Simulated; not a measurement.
Geometry relaxation, with input and output: AcS (part 1 of 3)

AcS (slab, 6 atoms in the cell), computed with DFT r2SCAN, scalar-relativistic, plane waves, PAW, no spin polarisation.

It belongs to a series of runs on one base structure; here: (1 1 1) slab, atoms relaxed.

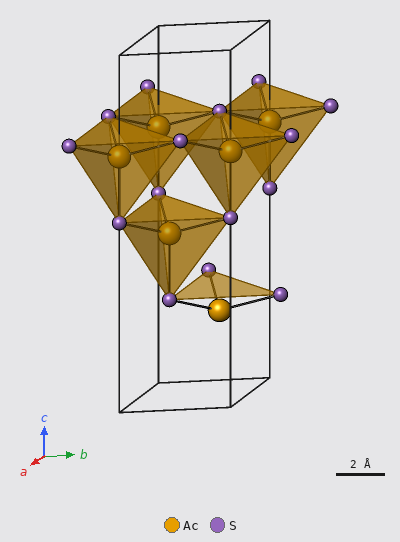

The starting structure (polyhedral view of the cell of the calculation, with the vacuum cut short, seen slightly off an axis; polyhedra are completed across the faces of the cell).

### Summary

| quantity | value |
| --- | --- |
| outcome | converged |
| electrons treated | 81 |
| free energy | −50855.5381 eV |
| work function, top face | 2.89 eV |
| work function, bottom face | 2.75 eV |
| Fermi energy | 3.222 eV |
| gap on the k-point mesh | none (metallic) |
| final volume | 473.47 Å³ |
| work function (upper face) | 2.89 eV |
| largest force (length of the vector) at the end | 0.005 eV/Å |
| hardware | 2 threads of Arm Neoverse V1, 24 GiB of memory available, shared host |
| wall time | 6.5 min (CPU time 13 min) |
| peak memory | 3.2 GiB |

### Remarks

Warnings of the run: the density in the vacuum is higher than it should be, so vacuum levels may be off; the exchange-correlation potential is rough where the density is thin. Spin–orbit coupling is left out, which matters for Ac. The cell holds an odd number of electrons but the run has no spin polarisation.

### Input
```yaml
crystal:
  lattice:
    - [4.7923950316, 0.0, 0.0]
    - [-2.3961975158, 4.1503358424, 0.0]
    - [0.0, 0.0, 23.804191855]
  atoms:
    - { symbol: Ac, position: [0.3333333333, 0.6666666667, 0.3150705576] }
    - { symbol: S, position: [0.6666666667, 0.3333333333, 0.3561659892] }
    - { symbol: Ac, position: [0.6666666667, 0.3333333333, 0.4794522842] }
    - { symbol: S, position: [0.0, 0.0, 0.5205477158] }
    - { symbol: Ac, position: [0.0, 0.0, 0.6438340108] }
    - { symbol: S, position: [0.3333333333, 0.6666666667, 0.6849294424] }
basis:
  ecutwfc: 600
  ecutrho_ratio: 5
kpoints:
  mp_grid: { grid: [9, 9, 1] }
hamiltonian:
  xc: r2scan
scf:
  occupations: { method: gaussian, width: 0.1 }
output:
  forces: true
  eigenvalues: true
  write_density: true
  write_potential: true
  elf: true
  volumetric_format: npy
relax:
  adjacent_minimum: "off"
  f_tol: 0.02
  max_steps: 60
efield:
  axis: 3
  dipole_correction: true
  ramp_width: 0.04
```

Launched with:
```bash
dft run input.yaml --threads 2 --pin off --max-ram 5632MiB --backend cpu --events-out ev --progress --plain --runs-dir out
```

### The program's output
```
Engine: dft, aarch64-unknown-linux-gnu
Pseudopotentials: kind: paw
Pseudopotential: Ac, paw, valence charge 21, recommended cutoff 590 eV (normal), Ac.paw
Pseudopotential: S, paw, valence charge 6, recommended cutoff 500 eV (meta_gga), S.paw
Functional definition: r2SCAN
  parameter k0 = 0.174
  parameter k1 = 0.065
  parameter a1 = 4.9479
  exchange = r2scan_x(k0 = k0, k1 = k1, a1 = a1)
  correlation = r2scan_c
Crystal: 6 atoms, lattice volume = 473.467 Å³
Basis set: ecut = 600 eV, 15923 PW (Γ), exchange–correlation on 180×180×864 points (64 copies of the dense FFT grid, shifted against one another)
Bands: 49, of which v1, the nominal top of the filled ones, is band 41 counted from 1 (40 counted from 0)
Symmetry: 6 space group operations
Space group: P3m1 (ITA 156), of the structure as read, at distance tolerance 7.8e-5 Å
k-points: 12 of 81 (time reversal used)
Non-local potential: Ac, projectors of the file, l = 0: 3, l = 1: 3, l = 2: 3, l = 3: 3
Non-local potential: S, projectors of the file, l = 0: 2, l = 1: 2, l = 2: 2
PAW form: soft (Blöchl's): semilocal exchange-correlation on the pseudo side does not see the compensation charge
PAW frozen core: Ac, regenerated for the run's functional (the file was generated under x = pbe(κ = 0.804, μ = 0.2195149727645171), c = pbe(β = 0.06672455060314922))
PAW frozen core: S, regenerated for the run's functional (the file was generated under x = pbe(κ = 0.804, μ = 0.2195149727645171), c = pbe(β = 0.06672455060314922))
PAW one-centre angular grid: Ac, 590 points (default); XC on 224 Gauss nodes
PAW one-centre angular grid: S, 302 points (default); XC on 160 Gauss nodes
Initial density: superposition of atomic densities (neutral atoms: chi_scale 0, normalization atom)
Initial wavefunctions: pseudopotential atomic-orbital guess
Functional: x = r2scan, c = r2scan; τ floored in thin density (d = 2e-4 eV/Å³)
SCF iter   1: F=—  HF=-50857.378006 eV  |F-HF|=—  |Δ(HF+E_count)|=         —  Δρ=2.57e-2  dr2=1.63e1  dr2_τ=1.95e-1  ethr=3.10e-3  p=0.000 e·Å  D=3.93e-8 V/Å  ΔV_dip=-0.00 eV  dr2_dipole=5.34e0  V_vac-E_F(+/−)=4.33/4.33 eV  ⟨swp⟩=9.9  Hψ=2464  notcnv=0
efield: sawtooth ramp at fractional position 0.9800 (placed from the atoms, in the widest stretch of the axis that holds none; the zero of the levels goes with the place), width 0.0400; the density the first Hamiltonian is built on has a dipole p = 0.000 e·Å; the dipole correction subtracts the counter field D = 3.93e-8 V/Å, which shifts the + side's vacuum level by -0.00 eV against the − side's; the planar-averaged density in the ramp window peaks in size at 7.1e-7 e/Å³
preconditioner: auto → LDOS  [metal: Δε(μ)=0.120 eV  Ē_g=6.160 eV  σ=0.100 eV  W_gap=0.46  n_scr=80 (ndim 8)  ℏωp=7.8 eV  f_vac=0.459  D(μ)=8.07/eV (n_scr^D=54)  β→1.0]
SCF iter   2: F=—  HF=-50855.991374 eV  |F-HF|=—  |Δ(HF+E_count)|=    1.39e0  Δρ=2.47e-2  dr2=1.89e1  dr2_τ=2.13e1  ethr=3.10e-3  p=-0.134 e·Å  D=-5.12e-2 V/Å  ΔV_dip=1.22 eV  dr2_dipole=9.21e0  V_vac-E_F(+/−)=3.56/2.34 eV  ⟨swp⟩=5.1  Hψ=1452  notcnv=0  defer=17
SCF iter   3: F=—  HF=-50855.164990 eV  |F-HF|=—  |Δ(HF+E_count)|=   8.26e-1  Δρ=5.51e-3  dr2=1.23e0  dr2_τ=7.01e-3  ethr=3.10e-3  p=-0.035 e·Å  D=-1.34e-2 V/Å  ΔV_dip=0.32 eV  dr2_dipole=5.91e-1  V_vac-E_F(+/−)=3.68/3.36 eV  ⟨swp⟩=3.9  Hψ=1038  notcnv=0  defer=28
SCF iter   4: F=—  HF=-50855.303141 eV  |F-HF|=—  |Δ(HF+E_count)|=   1.38e-1  Δρ=3.13e-3  dr2=1.62e-1  dr2_τ=4.86e-3  ethr=1.52e-3  p=-0.043 e·Å  D=-1.66e-2 V/Å  ΔV_dip=0.39 eV  dr2_dipole=3.93e-2  V_vac-E_F(+/−)=3.64/3.24 eV  ⟨swp⟩=3.1  Hψ=864  notcnv=0  defer=23
SCF iter   5: F=—  HF=-50855.304849 eV  |F-HF|=—  |Δ(HF+E_count)|=   1.71e-3  Δρ=9.00e-4  dr2=1.79e-2  dr2_τ=2.80e-4  ethr=2.00e-4  p=-0.049 e·Å  D=-1.86e-2 V/Å  ΔV_dip=0.44 eV  dr2_dipole=9.70e-3  V_vac-E_F(+/−)=3.63/3.19 eV  ⟨swp⟩=2.5  Hψ=788  notcnv=0  defer=23
SCF iter   6: F=—  HF=-50855.307712 eV  |F-HF|=—  |Δ(HF+E_count)|=   2.86e-3  Δρ=5.72e-4  dr2=4.50e-3  dr2_τ=1.18e-4  ethr=2.21e-5  p=-0.041 e·Å  D=-1.55e-2 V/Å  ΔV_dip=0.37 eV  dr2_dipole=1.51e-3  V_vac-E_F(+/−)=3.59/3.23 eV  ⟨swp⟩=2.0  Hψ=809  notcnv=0  defer=23
SCF iter   7: F=—  HF=-50855.311348 eV  |F-HF|=—  |Δ(HF+E_count)|=   3.64e-3  Δρ=1.99e-4  dr2=8.18e-4  dr2_τ=5.04e-6  ethr=5.56e-6  p=-0.035 e·Å  D=-1.33e-2 V/Å  ΔV_dip=0.32 eV  dr2_dipole=2.18e-4  V_vac-E_F(+/−)=3.59/3.27 eV  ⟨swp⟩=2.2  Hψ=932  notcnv=0  defer=23
SCF iter   8: F=—  HF=-50855.311974 eV  |F-HF|=—  |Δ(HF+E_count)|=   6.27e-4  Δρ=1.02e-4  dr2=1.38e-4  dr2_τ=1.22e-6  ethr=1.01e-6  p=-0.034 e·Å  D=-1.30e-2 V/Å  ΔV_dip=0.31 eV  dr2_dipole=3.32e-6  V_vac-E_F(+/−)=3.59/3.28 eV  ⟨swp⟩=2.7  Hψ=821  notcnv=0  defer=23
SCF iter   9: F=—  HF=-50855.312074 eV  |F-HF|=—  |Δ(HF+E_count)|=   9.93e-5  Δρ=3.94e-5  dr2=3.20e-5  dr2_τ=3.12e-7  ethr=1.70e-7  p=-0.033 e·Å  D=-1.26e-2 V/Å  ΔV_dip=0.30 eV  dr2_dipole=1.47e-5  V_vac-E_F(+/−)=3.59/3.29 eV  ⟨swp⟩=2.8  Hψ=892  notcnv=0  defer=23
SCF iter  10: F=-50855.312087 eV  HF=-50855.312091 eV  |F-HF|=3.68e-6  |Δ(HF+E_count)|=   1.73e-5  Δρ=1.87e-5  dr2=6.47e-6  dr2_τ=1.36e-7  ethr=1.23e-8  p=-0.033 e·Å  D=-1.24e-2 V/Å  ΔV_dip=0.30 eV  dr2_dipole=5.15e-7  V_vac-E_F(+/−)=3.59/3.30 eV  ⟨swp⟩=27.6  Hψ=7246  notcnv=0
WARN: efield: at this solve's end the planar-averaged density reaches 1.21e-5 e/Å³ inside the ramp window [0.9380, 0.0620] (bound 1e-5 e/Å³); the window's nearer edge stands 6.02 Å from this solve's nearest atom along the axis. Its work functions, free energy, forces, stress, dipole, levels and responses can be off, and this figure does not tell by how much. A short vacuum, a low `basis.ecutwfc` or `basis.ecutrho_ratio` and negative occupations (`scf.occupations.method`) can put density there. See the manual's quickstart, § The vacuum guard
SCF 1 converged in 10 iterations: F = -50855.312087 eV  dr2 = 6.47e-6
  greatest PAW one-centre occupation: 0.994 electrons in one spin orbital (limit 2), on the Ac atom at site 4 (counted from 0), in its partial waves of l = 2
relax step   1: F+E_penalty+E_count = -50855.31208735 eV  Δ(F+E_penalty+E_count) = +0.000e0 eV  max|allowed force component| = 5.977e-1 eV/Å  Δτ_max = 0.0000 Å  (10 SCF iters, dr2 threshold 1.00e-5 eV, accepted)
Initial density: handed on by an earlier stage of this run
Initial wavefunctions: those handed on with the density
iter 1 solved again at ethr=7.45e-4 eV; its pass at ethr=3.10e-3 eV (dr2=6.03e-1 eV) is discarded
SCF iter   1: F=—  HF=-50854.848661 eV  |F-HF|=—  |Δ(HF+E_count)|=         —  Δρ=5.37e-3  dr2=6.21e-1  dr2_τ=3.33e0  ethr=7.45e-4  p=-0.033 e·Å  D=-1.24e-2 V/Å  ΔV_dip=0.30 eV  dr2_dipole=1.44e-1  V_vac-E_F(+/−)=3.54/3.24 eV  ⟨swp⟩=1.2  Hψ=2677  notcnv=0  defer=15
efield: sawtooth ramp at fractional position 0.9800 (handed on by an earlier solve), width 0.0400; the density the first Hamiltonian is built on has a dipole p = -0.033 e·Å; the dipole correction subtracts the counter field D = -1.24e-2 V/Å, which shifts the + side's vacuum level by +0.30 eV against the − side's; the planar-averaged density in the ramp window peaks in size at 1.2e-5 e/Å³
preconditioner: auto → LDOS  [metal: Δε(μ)=0.042 eV  Ē_g=5.195 eV  σ=0.100 eV  W_gap=0.23  n_scr=80 (ndim 8)  ℏωp=7.8 eV  f_vac=0.479  D(μ)=6.37/eV (n_scr^D=28)  β→1.0]
SCF iter   2: F=—  HF=-50855.489677 eV  |F-HF|=—  |Δ(HF+E_count)|=   6.41e-1  Δρ=2.58e-3  dr2=1.12e-1  dr2_τ=2.25e-3  ethr=7.45e-4  p=0.033 e·Å  D=1.27e-2 V/Å  ΔV_dip=-0.30 eV  dr2_dipole=2.47e-2  V_vac-E_F(+/−)=2.69/2.99 eV  ⟨swp⟩=4.1  Hψ=1093  notcnv=0  defer=16
SCF iter   3: F=—  HF=-50855.490636 eV  |F-HF|=—  |Δ(HF+E_count)|=   9.59e-4  Δρ=1.23e-3  dr2=1.83e-2  dr2_τ=4.67e-4  ethr=1.38e-4  p=0.023 e·Å  D=8.69e-3 V/Å  ΔV_dip=-0.21 eV  dr2_dipole=5.15e-4  V_vac-E_F(+/−)=2.80/3.01 eV  ⟨swp⟩=2.3  Hψ=1078  notcnv=0  defer=25
SCF iter   4: F=—  HF=-50855.490539 eV  |F-HF|=—  |Δ(HF+E_count)|=   9.70e-5  Δρ=4.34e-4  dr2=2.85e-3  dr2_τ=5.44e-5  ethr=2.26e-5  p=0.025 e·Å  D=9.67e-3 V/Å  ΔV_dip=-0.23 eV  dr2_dipole=4.63e-4  V_vac-E_F(+/−)=2.75/2.98 eV  ⟨swp⟩=2.0  Hψ=706  notcnv=0  defer=25
SCF iter   5: F=—  HF=-50855.490988 eV  |F-HF|=—  |Δ(HF+E_count)|=   4.49e-4  Δρ=2.28e-4  dr2=1.42e-3  dr2_τ=9.31e-6  ethr=3.52e-6  p=0.025 e·Å  D=9.42e-3 V/Å  ΔV_dip=-0.22 eV  dr2_dipole=4.86e-4  V_vac-E_F(+/−)=2.74/2.97 eV  ⟨swp⟩=2.0  Hψ=801  notcnv=0  defer=25
SCF iter   6: F=—  HF=-50855.491291 eV  |F-HF|=—  |Δ(HF+E_count)|=   3.03e-4  Δρ=2.00e-4  dr2=1.05e-3  dr2_τ=7.53e-6  ethr=1.76e-6  p=0.024 e·Å  D=9.20e-3 V/Å  ΔV_dip=-0.22 eV  dr2_dipole=4.92e-4  V_vac-E_F(+/−)=2.74/2.96 eV  ⟨swp⟩=2.0  Hψ=701  notcnv=0  defer=25
SCF iter   7: F=—  HF=-50855.491339 eV  |F-HF|=—  |Δ(HF+E_count)|=   4.84e-5  Δρ=7.36e-5  dr2=9.68e-5  dr2_τ=1.86e-6  ethr=1.30e-6  p=0.023 e·Å  D=8.86e-3 V/Å  ΔV_dip=-0.21 eV  dr2_dipole=3.72e-5  V_vac-E_F(+/−)=2.74/2.96 eV  ⟨swp⟩=2.0  Hψ=706  notcnv=0  defer=25
SCF iter   8: F=—  HF=-50855.491346 eV  |F-HF|=—  |Δ(HF+E_count)|=   6.45e-6  Δρ=3.37e-5  dr2=3.20e-5  dr2_τ=3.74e-7  ethr=1.19e-7  p=0.023 e·Å  D=8.76e-3 V/Å  ΔV_dip=-0.21 eV  dr2_dipole=1.14e-5  V_vac-E_F(+/−)=2.75/2.96 eV  ⟨swp⟩=2.0  Hψ=835  notcnv=0  defer=25
SCF iter   9: F=-50855.491351 eV  HF=-50855.491350 eV  |F-HF|=8.34e-7  |Δ(HF+E_count)|=   3.98e-6  Δρ=1.43e-5  dr2=1.78e-6  dr2_τ=6.47e-8  ethr=2.76e-8  p=0.023 e·Å  D=8.85e-3 V/Å  ΔV_dip=-0.21 eV  dr2_dipole=2.29e-7  V_vac-E_F(+/−)=2.75/2.96 eV  ⟨swp⟩=25.0  Hψ=6895  notcnv=0
SCF 2 converged in 9 iterations: F = -50855.491351 eV  dr2 = 1.78e-6
  greatest PAW one-centre occupation: 0.994 electrons in one spin orbital (limit 2), on the Ac atom at site 0 (counted from 0), in its partial waves of l = 2
relax step   2: F+E_penalty+E_count = -50855.49135075 eV  Δ(F+E_penalty+E_count) = -1.793e-1 eV  max|allowed force component| = 4.251e-1 eV/Å  Δτ_max = 0.1949 Å  (9 SCF iters, dr2 threshold 2.23e-5 eV, accepted)
iter 1 solved again at ethr=2.33e-4 eV; its pass at ethr=3.10e-3 eV (dr2=1.89e-1 eV) is discarded
```
